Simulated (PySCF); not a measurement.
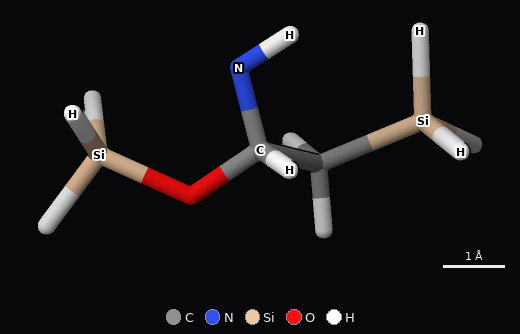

*The structure (stick view, seen at a tilt).*

## EPR calculation, with input and output: C₂H₁₀NOSi₂

C₂H₁₀NOSi₂, multiplicity 2, computed with UKS BHandHLYP, IGLO-III on C N O Si, pcH-1 on H, non-relativistic, mean-field spin-orbit, GIAO (PySCF 2.14.0).

**Output**
```
UKS, coarse grid
  cycle   1  E = -791.02131194  |g| = 5.02e-01
  cycle   2  E = -791.00963144  |g| = 5.81e-01
  cycle   3  E = -791.12548087  |g| = 6.58e-02
  cycle   4  E = -791.12773187  |g| = 3.13e-02
  cycle   5  E = -791.12836491  |g| = 9.24e-03
  cycle   6  E = -791.12846768  |g| = 3.31e-03
  cycle   7  E = -791.12848388  |g| = 1.60e-03
  cycle   8  E = -791.12848614  |g| = 5.90e-04
UKS, final grid
  cycle   1  E = -791.12849195  |g| = 4.66e-04
  cycle   2  E = -791.12849214  |g| = 4.18e-04
  cycle   3  E = -791.12849227  |g| = 1.56e-04
  cycle   4  E = -791.12849240  |g| = 9.17e-05
  cycle   5  E = -791.12849242  |g| = 4.41e-05
  cycle   6  E = -791.12849243  |g| = 2.69e-05
E = -791.12849243 Eh   <S^2> = 0.7561 (exact 0.7500)
g shifts (ppm)      1          2          3
  rmc          -209       -209       -209
  gc             -4         45         35
  oz_so          37       1421       4699
  total        -176       1257       4525
hyperfine (MHz)  atom isotope    a_iso     a_fc   dipolar eigenvalues
    0   13C     -43.03     -43.07     -3.26     -0.71      3.97
    1   14N      42.93      42.93    -43.03    -42.27     85.30
    2  29Si       1.79       1.79     -1.11      0.27      0.83
    3   13C      69.78      69.79     -5.65     -5.59     11.23
    4  29Si       3.10       3.10     -0.68      0.23      0.44
    5   17O       2.52       2.53     -1.24      0.38      0.86
    6    1H     151.68     151.68     -6.52     -4.16     10.68
    7    1H     -69.53     -69.62    -52.67     -9.38     62.05
    8    1H      -0.45      -0.45     -0.96     -0.90      1.86
    9    1H       3.35       3.35     -2.66     -2.41      5.08
   10    1H       5.44       5.44     -2.71     -2.37      5.08
   11    1H      -5.84      -5.84     -6.06     -2.46      8.52
   12    1H       8.55       8.55     -3.65     -1.93      5.58
   13    1H       0.21       0.21     -0.85     -0.76      1.61
   14    1H      -0.02      -0.02     -1.27     -1.23      2.49
   15    1H      -0.62      -0.62     -2.13     -2.06      4.19
```

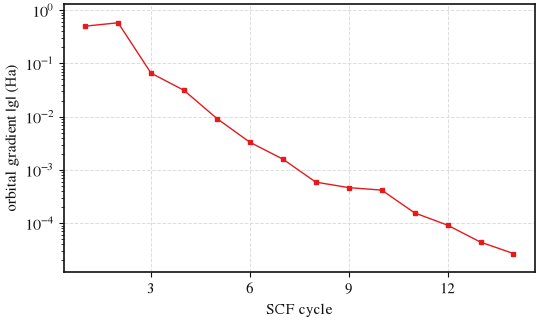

*Convergence of the self-consistent field: orbital gradient |g| against the SCF cycle.*

All cycles printed in the log are drawn one after another.

This output came from the following input.

**The input**
```
{"job": {"kind": "epr", "xc": "BHandHLYP"}, "charge": 0, "multiplicity": 2}
C      0.011782     0.411684    -0.414482
N      0.544661     1.127215     0.686699
Si     2.652932     0.332976    -0.940550
C     -0.782078    -0.835226     0.012687
Si    -2.389017    -0.533013     0.957583
O      1.033216     0.036451    -1.287057
H     -0.681694     1.087233    -0.971485
H     -0.225803     1.410595     1.305284
H      3.357423    -0.278747    -2.103422
H      2.983644     1.786564    -0.884400
H      3.107213    -0.344750     0.309782
H     -0.117520    -1.483930     0.607778
H     -1.021654    -1.394871    -0.905866
H     -3.072483    -1.832716     1.222473
H     -3.294876     0.350154     0.159393
H     -2.120389     0.144879     2.265504
```

The first line tells a small driver script what to run in PySCF; the rest is the geometry in Å.

Command:
```bash
OMP_NUM_THREADS=1 python <driver script> task.json out
```

**Summary**

- outcome: converged
- total energy: −791.128492 hartree
- ⟨S²⟩: 0.756
- isotropic g: 2.0042
- hardware: 1 CPU thread, shared host
- wall time: 1.9 min
- peak memory: 1.3 GiB

Hardware: one thread of Arm Neoverse V1. The machine was shared with other jobs.
